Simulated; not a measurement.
# Si31Ge defect cell: relaxing cell and atoms and phonons

Aim: for Si31Ge defect cell, 2 runs in a chain (relaxing cell and atoms and phonons).

Program: an electronic-structure code. Level of theory: DFT LDA, scalar-relativistic, plane waves, PAW. These are calculated values, not measurements.

**1. Starting point**

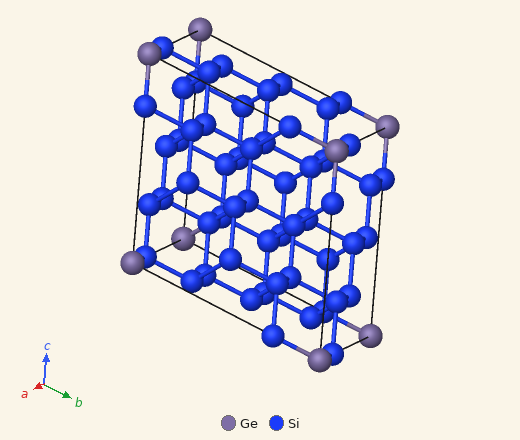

Start, viewed slightly off an axis; germanium purple, silicon blue. Atoms on the faces are drawn again on the opposite ones.

As a file:

```cif
data_structure
_symmetry_space_group_name_H-M 'P 1'
_symmetry_Int_Tables_number 1
_cell_length_a 9.4050
_cell_length_b 9.4050
_cell_length_c 9.4050
_cell_angle_alpha 109.471
_cell_angle_beta 109.471
_cell_angle_gamma 109.471
_cell_volume 640.41
loop_
_atom_site_label
_atom_site_type_symbol
_atom_site_fract_x
_atom_site_fract_y
_atom_site_fract_z
_atom_site_occupancy
Ge1 Ge 0.00000 0.00000 0.00000 1
Si1 Si 0.00000 0.00000 0.75000 1
Si2 Si 0.00000 0.25000 0.50000 1
Si3 Si 0.00000 0.25000 0.75000 1
Si4 Si 0.00000 0.50000 0.25000 1
Si5 Si 0.00000 0.50000 0.50000 1
Si6 Si 0.00000 0.75000 0.00000 1
Si7 Si 0.00000 0.75000 0.25000 1
Si8 Si 0.25000 0.00000 0.50000 1
Si9 Si 0.25000 0.00000 0.75000 1
Si10 Si 0.25000 0.25000 0.25000 1
Si11 Si 0.25000 0.25000 0.50000 1
Si12 Si 0.25000 0.50000 0.00000 1
Si13 Si 0.25000 0.50000 0.25000 1
Si14 Si 0.25000 0.75000 0.00000 1
Si15 Si 0.25000 0.75000 0.75000 1
Si16 Si 0.50000 0.00000 0.25000 1
Si17 Si 0.50000 0.00000 0.50000 1
Si18 Si 0.50000 0.25000 0.00000 1
Si19 Si 0.50000 0.25000 0.25000 1
Si20 Si 0.50000 0.50000 0.00000 1
Si21 Si 0.50000 0.50000 0.75000 1
Si22 Si 0.50000 0.75000 0.50000 1
Si23 Si 0.50000 0.75000 0.75000 1
Si24 Si 0.75000 0.00000 0.00000 1
Si25 Si 0.75000 0.00000 0.25000 1
Si26 Si 0.75000 0.25000 0.00000 1
Si27 Si 0.75000 0.25000 0.75000 1
Si28 Si 0.75000 0.50000 0.50000 1
Si29 Si 0.75000 0.50000 0.75000 1
Si30 Si 0.75000 0.75000 0.25000 1
Si31 Si 0.75000 0.75000 0.50000 1
```

**2. Relaxing cell and atoms: Si31Ge defect cell, no spin**

Input file input.yaml:

```yaml
crystal:
  lattice:
    - [-5.43, 5.43, 5.43]
    - [5.43, -5.43, 5.43]
    - [5.43, 5.43, -5.43]
  atoms:
    - { symbol: Ge, position: [0.0, 0.0, 0.0] }
    - { symbol: Si, position: [0.0, 0.0, 0.75] }
    - { symbol: Si, position: [0.0, 0.25, 0.5] }
    - { symbol: Si, position: [0.0, 0.25, 0.75] }
    - { symbol: Si, position: [0.0, 0.5, 0.25] }
    - { symbol: Si, position: [0.0, 0.5, 0.5] }
    - { symbol: Si, position: [0.0, 0.75, 0.0] }
    - { symbol: Si, position: [0.0, 0.75, 0.25] }
    - { symbol: Si, position: [0.25, 0.0, 0.5] }
    - { symbol: Si, position: [0.25, 0.0, 0.75] }
    - { symbol: Si, position: [0.25, 0.25, 0.25] }
    - { symbol: Si, position: [0.25, 0.25, 0.5] }
    - { symbol: Si, position: [0.25, 0.5, 0.0] }
    - { symbol: Si, position: [0.25, 0.5, 0.25] }
    - { symbol: Si, position: [0.25, 0.75, 0.0] }
    - { symbol: Si, position: [0.25, 0.75, 0.75] }
    - { symbol: Si, position: [0.5, 0.0, 0.25] }
    - { symbol: Si, position: [0.5, 0.0, 0.5] }
    - { symbol: Si, position: [0.5, 0.25, 0.0] }
    - { symbol: Si, position: [0.5, 0.25, 0.25] }
    - { symbol: Si, position: [0.5, 0.5, 0.0] }
    - { symbol: Si, position: [0.5, 0.5, 0.75] }
    - { symbol: Si, position: [0.5, 0.75, 0.5] }
    - { symbol: Si, position: [0.5, 0.75, 0.75] }
    - { symbol: Si, position: [0.75, 0.0, 0.0] }
    - { symbol: Si, position: [0.75, 0.0, 0.25] }
    - { symbol: Si, position: [0.75, 0.25, 0.0] }
    - { symbol: Si, position: [0.75, 0.25, 0.75] }
    - { symbol: Si, position: [0.75, 0.5, 0.5] }
    - { symbol: Si, position: [0.75, 0.5, 0.75] }
    - { symbol: Si, position: [0.75, 0.75, 0.25] }
    - { symbol: Si, position: [0.75, 0.75, 0.5] }
scf:
  occupations: { method: gaussian, width: 0.03 }
output:
  forces: true
  stress: false
hamiltonian:
  xc: lda
kpoints:
  mp_grid: { grid: [4, 4, 4] }
relax:
  f_tol: 0.002
  cell: { stress_tol: 0.03 }
```

Started as:

```console
$ dft run input.yaml --threads 8 --pin off --max-ram 12288MiB --backend cpu --events-out ev --progress --plain --runs-dir out
```

Standard output:

```text
Warning: RAYON_NUM_THREADS=8 ignored (pool sized by the plan → 8); use --threads N
Engine: dft, x86_64-unknown-linux-gnu
Pseudopotentials: kind: paw
Pseudopotential: Ge, paw, valence charge 14, recommended cutoff 420 eV (normal), Ge.paw
Pseudopotential: Si, paw, valence charge 4, recommended cutoff 420 eV (normal), Si.paw
Functional definition: SPW92
  exchange = slater_x
  correlation = pw_c
Crystal: 32 atoms, lattice volume = 640.412 Å³
Basis set: ecut = 420 eV, 12527 PW (Γ)
Bands: 101, of which v1, the nominal top of the filled ones, is band 69 counted from 1 (68 counted from 0)
Symmetry: 24 space group operations
Space group: I-43m (ITA 217), of the structure as read, at distance tolerance 8.6e-5 Å
k-points: 8 of 64 (time reversal used)
Non-local potential: Ge, projectors of the file, l = 0: 2, l = 1: 2, l = 2: 3, l = 3: 1
Non-local potential: Si, projectors of the file, l = 0: 2, l = 1: 2, l = 2: 2
PAW form: soft (Blöchl's): semilocal exchange-correlation on the pseudo side does not see the compensation charge
PAW frozen core: Ge, regenerated for the run's functional, and the local potential with it (the file was generated under x = pbe(κ = 0.804, μ = 0.2195149727645171), c = pbe(β = 0.06672455060314922))
PAW frozen core: Si, regenerated for the run's functional, and the local potential with it (the file was generated under x = pbe(κ = 0.804, μ = 0.2195149727645171), c = pbe(β = 0.06672455060314922))
PAW one-centre angular grid: Ge, 590 points (default); XC on 64 Gauss nodes
PAW one-centre angular grid: Si, 110 points (default); XC on 64 Gauss nodes
Initial density: superposition of atomic densities (neutral atoms: chi_scale 0, normalization atom), corrected by the library's trained network
Initial wavefunctions: pseudopotential atomic-orbital guess
Functional: x = slater, c = lda
SCF iter   1: F=—  HF=-23083.754762 eV  |F-HF|=—  |Δ(HF+E_count)|=         —  Δρ=4.31e-3  dr2=7.32e-2  ethr=1.77e-3  ⟨swp⟩=6.4  Hψ=3770  notcnv=0  defer=55
preconditioner: auto → Resta (q_TF=auto, 2.112 Å⁻¹)  ε∞=5.5  [insulator: Δε(μ)=0.515 eV  Ē_g=7.840 eV  σ=0.030 eV  W_gap=1.00  n_scr=86 (ndim 8)  ℏωp=16.6 eV  f_vac=0.000  D(μ)=0.00/eV (n_scr^D=0)  ε∞_Penn≈5.5]
SCF iter   2: F=—  HF=-23083.744122 eV  |F-HF|=—  |Δ(HF+E_count)|=   1.06e-2  Δρ=2.43e-3  dr2=2.31e-2  ethr=5.30e-5  ⟨swp⟩=1.9  Hψ=964  notcnv=0  defer=144
SCF iter   3: F=—  HF=-23083.739787 eV  |F-HF|=—  |Δ(HF+E_count)|=   4.33e-3  Δρ=3.11e-4  dr2=4.42e-4  ethr=1.67e-5  ⟨swp⟩=3.0  Hψ=1144  notcnv=0  defer=144
SCF iter   4: F=—  HF=-23083.739382 eV  |F-HF|=—  |Δ(HF+E_count)|=   4.05e-4  Δρ=1.07e-4  dr2=8.95e-5  ethr=3.20e-7  ⟨swp⟩=2.0  Hψ=1173  notcnv=0  defer=144
SCF iter   5: F=—  HF=-23083.739566 eV  |F-HF|=—  |Δ(HF+E_count)|=   1.84e-4  Δρ=3.21e-5  dr2=5.88e-6  ethr=6.49e-8  ⟨swp⟩=2.9  Hψ=1170  notcnv=0  defer=144
SCF iter   6: F=—  HF=-23083.739566 eV  |F-HF|=—  |Δ(HF+E_count)|=   5.13e-7  Δρ=6.54e-6  dr2=2.70e-7  ethr=4.26e-9  ⟨swp⟩=2.1  Hψ=1156  notcnv=0  defer=144
SCF iter   7: F=-23083.739566 eV  HF=-23083.739566 eV  |F-HF|=3.33e-9  |Δ(HF+E_count)|=   1.27e-7  Δρ=9.42e-7  dr2=5.60e-9  ethr=7.25e-11  ⟨swp⟩=4.0  Hψ=2342  notcnv=0
SCF 1 converged in 7 iterations: F = -23083.739566 eV  dr2 = 5.60e-9
relax step   1: F+E_penalty+E_count = -23083.73956604 eV  Δ(F+E_penalty+E_count) = +0.000e0 eV  max|allowed force component| = 2.259e-1 eV/Å  Δτ_max = 0.0000 Å  P = -1.146 GPa  Ω = 640.412 Å³  (7 SCF iters, dr2 threshold 1.00e-7 eV, accepted)
Crystal: 32 atoms, lattice volume = 634.026 Å³
Basis set: ecut = 420 eV, 12479 PW (Γ)
Initial density: handed on by an earlier stage of this run
Initial wavefunctions: those handed on with the density
iter 1 solved again at ethr=6.70e-6 eV; its pass at ethr=3.10e-3 eV (dr2=9.24e-3 eV) is discarded
SCF iter   1: F=—  HF=-23083.795392 eV  |F-HF|=—  |Δ(HF+E_count)|=         —  Δρ=1.14e-3  dr2=1.05e-2  ethr=6.70e-6  ⟨swp⟩=5.5  Hψ=3799  notcnv=0  defer=15
preconditioner: auto → Resta (q_TF=auto, 2.116 Å⁻¹)  ε∞=5.5  [insulator: Δε(μ)=0.500 eV  Ē_g=7.871 eV  σ=0.030 eV  W_gap=1.00  n_scr=86 (ndim 8)  ℏωp=16.7 eV  f_vac=0.000  D(μ)=0.00/eV (n_scr^D=0)  ε∞_Penn≈5.5]
SCF iter   2: F=—  HF=-23083.793017 eV  |F-HF|=—  |Δ(HF+E_count)|=   2.37e-3  Δρ=5.91e-4  dr2=2.42e-3  ethr=6.70e-6  ⟨swp⟩=2.5  Hψ=956  notcnv=0  defer=5
SCF iter   3: F=—  HF=-23083.792498 eV  |F-HF|=—  |Δ(HF+E_count)|=   5.19e-4  Δρ=1.02e-4  dr2=7.92e-5  ethr=1.75e-6  ⟨swp⟩=2.4  Hψ=1261  notcnv=0  defer=5
SCF iter   4: F=—  HF=-23083.792490 eV  |F-HF|=—  |Δ(HF+E_count)|=   8.12e-6  Δρ=4.23e-5  dr2=1.09e-5  ethr=5.74e-8  ⟨swp⟩=2.0  Hψ=1306  notcnv=0  defer=5
SCF iter   5: F=-23083.792483 eV  HF=-23083.792482 eV  |F-HF|=1.61e-7  |Δ(HF+E_count)|=   7.98e-6  Δρ=1.36e-5  dr2=1.07e-6  ethr=2.32e-9  ⟨swp⟩=4.5  Hψ=2518  notcnv=0
SCF 2 converged in 5 iterations: F = -23083.792483 eV  dr2 = 1.07e-6
relax step   2: F+E_penalty+E_count = -23083.79248255 eV  Δ(F+E_penalty+E_count) = -5.292e-2 eV  max|allowed force component| = 4.364e-2 eV/Å  Δτ_max = 0.0261 Å  P = -0.217 GPa  Ω = 634.026 Å³  energy of the carried Pulay correction = +1.748e-3 eV  (5 SCF iters, dr2 threshold 3.20e-6 eV, accepted)
Crystal: 32 atoms, lattice volume = 632.507 Å³
iter 1 solved again at ethr=4.76e-7 eV; its pass at ethr=3.10e-3 eV (dr2=6.58e-4 eV) is discarded
SCF iter   1: F=—  HF=-23083.795072 eV  |F-HF|=—  |Δ(HF+E_count)|=         —  Δρ=2.87e-4  dr2=7.59e-4  ethr=4.76e-7  ⟨swp⟩=3.6  Hψ=3217  notcnv=0  defer=5
preconditioner: auto → Resta (q_TF=auto, 2.117 Å⁻¹)  ε∞=5.5  [insulator: Δε(μ)=0.490 eV  Ē_g=7.877 eV  σ=0.030 eV  W_gap=1.00  n_scr=86 (ndim 8)  ℏωp=16.7 eV  f_vac=0.000  D(μ)=0.00/eV (n_scr^D=0)  ε∞_Penn≈5.5]
SCF iter   2: F=—  HF=-23083.794932 eV  |F-HF|=—  |Δ(HF+E_count)|=   1.40e-4  Δρ=1.44e-4  dr2=1.57e-4  ethr=4.76e-7  ⟨swp⟩=2.9  Hψ=1099  notcnv=0  defer=4
SCF iter   3: F=—  HF=-23083.794890 eV  |F-HF|=—  |Δ(HF+E_count)|=   4.18e-5  Δρ=2.93e-5  dr2=6.56e-6  ethr=1.14e-7  ⟨swp⟩=2.6  Hψ=1312  notcnv=0  defer=4
SCF iter   4: F=—  HF=-23083.795033 eV  |F-HF|=—  |Δ(HF+E_count)|=   1.42e-4  Δρ=1.18e-5  dr2=9.14e-7  ethr=4.75e-9  ⟨swp⟩=2.0  Hψ=1329  notcnv=0  defer=4
SCF iter   5: F=-23083.795032 eV  HF=-23083.795032 eV  |F-HF|=1.50e-8  |Δ(HF+E_count)|=   6.01e-7  Δρ=3.47e-6  dr2=6.87e-8  ethr=8.63e-11  ⟨swp⟩=3.0  Hψ=3105  notcnv=0
SCF 3 converged in 5 iterations: F = -23083.795032 eV  dr2 = 6.87e-8
relax step   3: F+E_penalty+E_count = -23083.79503224 eV  Δ(F+E_penalty+E_count) = -2.550e-3 eV  max|allowed force component| = 3.557e-3 eV/Å  Δτ_max = 0.0059 Å  P = +0.013 GPa  Ω = 632.507 Å³  energy of the carried Pulay correction = +2.166e-3 eV  (5 SCF iters, dr2 threshold 1.19e-7 eV, accepted)
Crystal: 32 atoms, lattice volume = 632.628 Å³
iter 1 solved again at ethr=3.11e-9 eV; its pass at ethr=3.10e-3 eV (dr2=4.30e-6 eV) is discarded
SCF iter   1: F=—  HF=-23083.795010 eV  |F-HF|=—  |Δ(HF+E_count)|=         —  Δρ=2.67e-5  dr2=5.02e-6  ethr=3.11e-9  ⟨swp⟩=3.0  Hψ=3003  notcnv=0  defer=3
preconditioner: auto → Resta (q_TF=auto, 2.117 Å⁻¹)  ε∞=5.5  [insulator: Δε(μ)=0.488 eV  Ē_g=7.875 eV  σ=0.030 eV  W_gap=1.00  n_scr=86 (ndim 8)  ℏωp=16.7 eV  f_vac=0.000  D(μ)=0.00/eV (n_scr^D=0)  ε∞_Penn≈5.5]
SCF iter   2: F=—  HF=-23083.795009 eV  |F-HF|=—  |Δ(HF+E_count)|=   1.13e-6  Δρ=1.39e-5  dr2=1.16e-6  ethr=3.11e-9  ⟨swp⟩=2.2  Hψ=1333  notcnv=0
SCF iter   3: F=—  HF=-23083.795008 eV  |F-HF|=—  |Δ(HF+E_count)|=   2.84e-7  Δρ=2.47e-6  dr2=3.50e-8  ethr=8.44e-10  ⟨swp⟩=2.8  Hψ=1348  notcnv=0
SCF iter   4: F=—  HF=-23083.795008 eV  |F-HF|=—  |Δ(HF+E_count)|=   1.86e-8  Δρ=8.05e-7  dr2=6.45e-9  ethr=2.54e-11  ⟨swp⟩=2.0  Hψ=1360  notcnv=0
SCF iter   5: F=-23083.795008 eV  HF=-23083.795008 eV  |F-HF|=2.55e-11  |Δ(HF+E_count)|=   1.60e-9  Δρ=2.48e-7  dr2=5.65e-10  ethr=1.00e-12  ⟨swp⟩=3.0  Hψ=2836  notcnv=0
SCF 4 converged in 5 iterations: F = -23083.795008 eV  dr2 = 5.65e-10
relax step   4: F+E_penalty+E_count = -23083.79500831 eV  Δ(F+E_penalty+E_count) = +2.393e-5 eV  max|allowed force component| = 1.347e-3 eV/Å  Δτ_max = 0.0006 Å  P = -0.005 GPa  Ω = 632.628 Å³  energy of the carried Pulay correction = +2.132e-3 eV  (5 SCF iters, dr2 threshold 7.91e-10 eV, accepted)
Initial wavefunctions: pseudopotential atomic-orbital guess (no wavefunctions were taken with the density)
iter 1 solved again at ethr=1.18e-7 eV; its pass at ethr=3.10e-3 eV (dr2=1.63e-4 eV) is discarded
SCF iter   1: F=—  HF=-23083.792821 eV  |F-HF|=—  |Δ(HF+E_count)|=         —  Δρ=1.02e-5  dr2=5.63e-8  ethr=1.18e-7  ⟨swp⟩=5.9  Hψ=6567  notcnv=0  defer=7
eigensolver tolerance schedule: the retry pair's looser diagonalisation over-reported the residual by 2893.70 of it (diagonalisation noise at 0.12 of the residual, at the tolerance the schedule requests for it); recorded, not acted on — ethr = c·dr2/N_el stays at c = 1.0e-1
preconditioner: auto → Resta (q_TF=auto, 2.117 Å⁻¹)  ε∞=5.5  [insulator: Δε(μ)=0.489 eV  Ē_g=7.875 eV  σ=0.030 eV  W_gap=1.00  n_scr=86 (ndim 8)  ℏωp=16.7 eV  f_vac=0.000  D(μ)=0.00/eV (n_scr^D=0)  ε∞_Penn≈5.5]
SCF iter   2: F=—  HF=-23083.793007 eV  |F-HF|=—  |Δ(HF+E_count)|=   1.86e-4  Δρ=5.50e-6  dr2=2.39e-8  ethr=4.08e-11  ⟨swp⟩=3.2  Hψ=1698  notcnv=0  defer=8
SCF iter   3: F=—  HF=-23083.793007 eV  |F-HF|=—  |Δ(HF+E_count)|=   5.31e-8  Δρ=2.46e-6  dr2=3.73e-9  ethr=1.73e-11  ⟨swp⟩=2.0  Hψ=1080  notcnv=0  defer=8
SCF iter   4: F=-23083.793007 eV  HF=-23083.793007 eV  |F-HF|=3.27e-11  |Δ(HF+E_count)|=   1.40e-8  Δρ=7.87e-8  dr2=1.82e-11  ethr=1.00e-12  ⟨swp⟩=3.4  Hψ=2832  notcnv=0
SCF 5 converged in 4 iterations: F = -23083.793007 eV  dr2 = 1.82e-11
relax step   5: F+E_penalty+E_count = -23083.79300665 eV  Δ(F+E_penalty+E_count) = +2.002e-3 eV  max|allowed force component| = 1.352e-3 eV/Å  Δτ_max = 0.0000 Å  P = -0.010 GPa  Ω = 632.628 Å³  stress off target by 9.62e-3 GPa  SCF on the basis re-selected at this cell (its energy is not comparable with the rows above)  (4 SCF iters)
basis re-selected at this cell: Δ(F+E_penalty+E_count) = +2.002e-3 eV, ΔP = -0.005 GPa vs the last step (what re-selecting the basis moved, of the pressure what is left beyond the Pulay correction that the steps carried, after the strain that the cell walked since its last selection, with what the two solves' SCF thresholds leave and, on support functions, any second-order correction that the steps lacked; it is no measure of the basis error at this ecutwfc). This SCF's stress stands 9.62e-3 GPa from its target on what of the cell is left free (relax.cell.stress_tol is 3.00e-2 GPa) and its largest allowed force component is 1.35e-3 eV/Å (relax.f_tol is 2.00e-3 eV/Å): within both
SCF converged after 4 iterations
Free energy (F): -23083.793007 eV
Harris-Foulkes:  -23083.793007 eV  (|F-HF|=3.27e-11)
Internal energy: -23083.793007 eV  (E = F + TS)
E sigma→0 (E₀):  -23083.793007 eV
Fermi energy:    6.548649 eV
--- Per-component energies (eV) ---
  E_band       = -30.337044
  E_kinetic    = 1375.101908
  E_local      = -4137.163541  (includes V_loc(G=0)·N_el)
  E_nonlocal   = 1263.287309
  E_hartree    = 1704.167040
  E_xc         = -1778.352286
  E_vxc        = -1531.461377  (∫ρ·V_xc dr)
  E_paw        = -17013.471725  (= ΣΔE_a)
  E_vpaw       = -408.435896  (= ΣTr[D̂ρ^β])
  E_aug_tail   = 0.000439  (compensation charges beyond the density's cutoff)
  E_ewald      = -4501.884730
  E_core_change = 4.522579  (= ΣΔE_core)
  E_smearing   = -0.000000  (= −TS)
  E_closure    = -0.000000  (closes the sum)
  Σ components = -23083.793007   (vs F -23083.793007, Δ=0.00e0)
--- Forces (eV/Å), atoms counted from 1 ---
  atom   1  Ge    -0.00000000    -0.00000000    -0.00000000
  atom   2  Si     0.00135202     0.00135202    -0.00135202
  atom   3  Si     0.00083761    -0.00059408     0.00059408
  atom   4  Si     0.00024537     0.00001772    -0.00001772
  atom   5  Si     0.00083761     0.00059408    -0.00059408
  atom   6  Si    -0.00000000     0.00000000    -0.00000000
  atom   7  Si     0.00135202    -0.00135202     0.00135202
  atom   8  Si     0.00024537    -0.00001772     0.00001772
  atom   9  Si    -0.00059408     0.00083761     0.00059408
  atom  10  Si     0.00001772     0.00024537    -0.00001772
  atom  11  Si    -0.00135202    -0.00135202    -0.00135202
  atom  12  Si    -0.00001772    -0.00001772    -0.00024537
  atom  13  Si    -0.00059408     0.00059408     0.00083761
  atom  14  Si    -0.00001772    -0.00024537    -0.00001772
  atom  15  Si     0.00001772    -0.00001772     0.00024537
  atom  16  Si    -0.00083761    -0.00059408    -0.00059408
  atom  17  Si     0.00059408     0.00083761    -0.00059408
  atom  18  Si    -0.00000000     0.00000000     0.00000000
  atom  19  Si     0.00059408    -0.00059408     0.00083761
  atom  20  Si    -0.00024537    -0.00001772    -0.00001772
  atom  21  Si    -0.00000000    -0.00000000    -0.00000000
  atom  22  Si     0.00059408     0.00059408    -0.00083761
  atom  23  Si     0.00059408    -0.00083761     0.00059408
  atom  24  Si    -0.00024537     0.00001772     0.00001772
  atom  25  Si    -0.00135202     0.00135202     0.00135202
  atom  26  Si    -0.00001772     0.00024537     0.00001772
  atom  27  Si    -0.00001772     0.00001772     0.00024537
  atom  28  Si    -0.00059408    -0.00083761    -0.00059408
  atom  29  Si    -0.00083761     0.00059408     0.00059408
  atom  30  Si     0.00001772    -0.00024537     0.00001772
  atom  31  Si    -0.00059408    -0.00059408    -0.00083761
  atom  32  Si     0.00001772     0.00001772    -0.00024537
  max |Σ_I F_I| component: 1.67e-17 eV/Å
--- Stress (GPa, compression-positive) ---
       -0.009621      -0.000000      -0.000000
        0.000000      -0.009621      -0.000000
        0.000000      -0.000000      -0.009621
  P = ⅓ Tr σ = -0.0096 GPa (-0.096 kbar)
--- Relaxed structure (4 steps of the walk, 4 accepted, 1 SCFs on fresh bases) ---
  F+E_penalty+E_count = -23083.79300665 eV   max|allowed force component| = 1.352e-3 eV/Å   (the final SCF, on the basis selected at the relaxed cell)
  cell:  # Å, volume = 632.6281 Å³
    - [-5.407910507080643, 5.407910507080643, 5.407910507080643]
    - [5.407910507080643, -5.407910507080643, 5.407910507080643]
    - [5.407910507080643, 5.407910507080643, -5.407910507080643]
  atoms:
    - { symbol: Ge, position: [2.6502074682702774e-20, 3.43583101432147e-20, 1.3906993090458105e-20] }
    - { symbol: Si, position: [0.0, 0.0, 0.7465334482622964] }
    - { symbol: Si, position: [0.0, 0.250227650929258, 0.4996906113098546] }
    - { symbol: Si, position: [0.0, 0.2503851316124711, 0.7494681334641536] }
    - { symbol: Si, position: [0.0, 0.4996906113098546, 0.250227650929258] }
    - { symbol: Si, position: [2.650207468270235e-20, 0.49999999999999994, 0.49999999999999994] }
    - { symbol: Si, position: [0.0, 0.7465334482622964, 0.0] }
    - { symbol: Si, position: [0.0, 0.7494681334641536, 0.2503851316124711] }
    - { symbol: Si, position: [0.250227650929258, 0.0, 0.4996906113098546] }
    - { symbol: Si, position: [0.2503851316124711, 0.0, 0.7494681334641536] }
    - { symbol: Si, position: [0.25346655173770344, 0.25346655173770344, 0.25346655173770344] }
    - { symbol: Si, position: [0.25053186653584614, 0.25053186653584614, 0.5009169981483174] }
    - { symbol: Si, position: [0.250227650929258, 0.4996906113098546, 0.0] }
    - { symbol: Si, position: [0.25053186653584614, 0.5009169981483174, 0.25053186653584614] }
    - { symbol: Si, position: [0.2503851316124711, 0.7494681334641536, 0.0] }
    - { symbol: Si, position: [0.24946296038059662, 0.7497723490707419, 0.7497723490707419] }
    - { symbol: Si, position: [0.4996906113098546, 0.0, 0.250227650929258] }
    - { symbol: Si, position: [0.49999999999999994, 3.435831014321558e-20, 0.49999999999999994] }
    - { symbol: Si, position: [0.4996906113098546, 0.250227650929258, 0.0] }
    - { symbol: Si, position: [0.5009169981483174, 0.25053186653584614, 0.25053186653584614] }
    - { symbol: Si, position: [0.49999999999999994, 0.49999999999999994, 1.3906993090458662e-20] }
    - { symbol: Si, position: [0.5003093886901453, 0.5003093886901453, 0.7505370396194033] }
    - { symbol: Si, position: [0.5003093886901453, 0.7505370396194033, 0.5003093886901453] }
    - { symbol: Si, position: [0.4990830018516826, 0.7496148683875287, 0.7496148683875287] }
    - { symbol: Si, position: [0.7465334482622964, 0.0, 0.0] }
    - { symbol: Si, position: [0.7494681334641536, 0.0, 0.2503851316124711] }
    - { symbol: Si, position: [0.7494681334641536, 0.2503851316124711, 0.0] }
    - { symbol: Si, position: [0.7497723490707419, 0.24946296038059662, 0.7497723490707419] }
    - { symbol: Si, position: [0.7505370396194033, 0.5003093886901453, 0.5003093886901453] }
    - { symbol: Si, position: [0.7496148683875287, 0.4990830018516826, 0.7496148683875287] }
    - { symbol: Si, position: [0.7497723490707419, 0.7497723490707419, 0.24946296038059662] }
    - { symbol: Si, position: [0.7496148683875287, 0.7496148683875287, 0.4990830018516826] }
```

Wall time 19 s (8 threads of AMD EPYC 9R14 (Zen 4), shared host); peak memory 2.2 GiB.

Step by step:

```csv
step,E - E(step 1) (eV/cell),largest force component (eV/Å),pressure (GPa),volume (Å³)
1,0.0000,0.2259,-1.15,640.41
2,-0.0529,0.0436,-0.22,634.03
3,-0.0555,0.0036,0.01,632.51
4,-0.0554,0.0013,-0.01,632.63
5,-0.0534,0.0014,-0.01,632.63
```

Step 1 is the start. Step 5 repeats the geometry before it on a plane-wave basis chosen anew for that cell, so its energy need not be comparable with the rows above.

|  | before | after | change |
| --- | --- | --- | --- |
| a (Å) | 9.405 | 9.367 | -0.4 % |
| b (Å) | 9.405 | 9.367 | -0.4 % |
| c (Å) | 9.405 | 9.367 | -0.4 % |
| volume (Å³/atom) | 20.01 | 19.77 | -1.2 % |
| shortest distance (Å) | 2.351 | 2.336 | -0.6 % |
| space group (0.01 Å) | I-43m | I-43m | same |

The run keeps the 24 symmetry operations of the start, so it could not have lowered the symmetry.

(Continued in part 2 of 2.)
